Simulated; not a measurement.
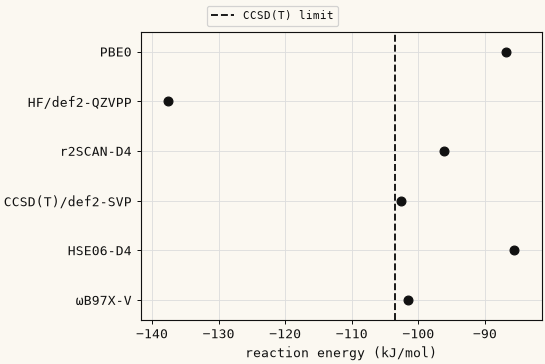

Electronic reaction energy of BSi₂NH₈ (BN[SiH2][SiH3]) + GaH₃O ([OH][GaH2]) → GaSiH₅O ([SiH3][O][GaH2]) + BSiNH₆ (BN[SiH3]) (SMILES in brackets) at several levels (functionals in def2-TZVPP unless a basis is named), isolated molecules at PBE0-D4 triple-zeta geometries, minima by their frequencies, no zero-point or thermal terms. The line is frozen-core CCSD(T) at the basis limit (MP2 extrapolated from triple and quadruple zeta, plus CCSD(T) less MP2 in a smaller set). No dispersion term is added to PBE0. The distance of CCSD(T)/def2-SVP to the limit includes basis error.

Question: What do zero-point energy and temperature add?

Answer: Zero-point change −3.0 kJ/mol; at 298.15 K and 1 bar the CCSD(T) limit plus thermal terms gives an enthalpy of reaction of −106.9 and a free energy of −108.6 kJ/mol (harmonic PBE0-D4 modes, ideal gas).

Question: Which level comes closest to the line (CCSD(T) limit), and which misses most?

Answer: Closest CCSD(T)/def2-SVP (−102.7 kJ/mol), against −103.5 kJ/mol; farthest HF/def2-QZVPP (−137.6 kJ/mol).

Caveats: no scalar relativity up to krypton; outer-core shells are correlated without core-valence functions, which makes the correlated values less sure; one conformer of each flexible molecule.
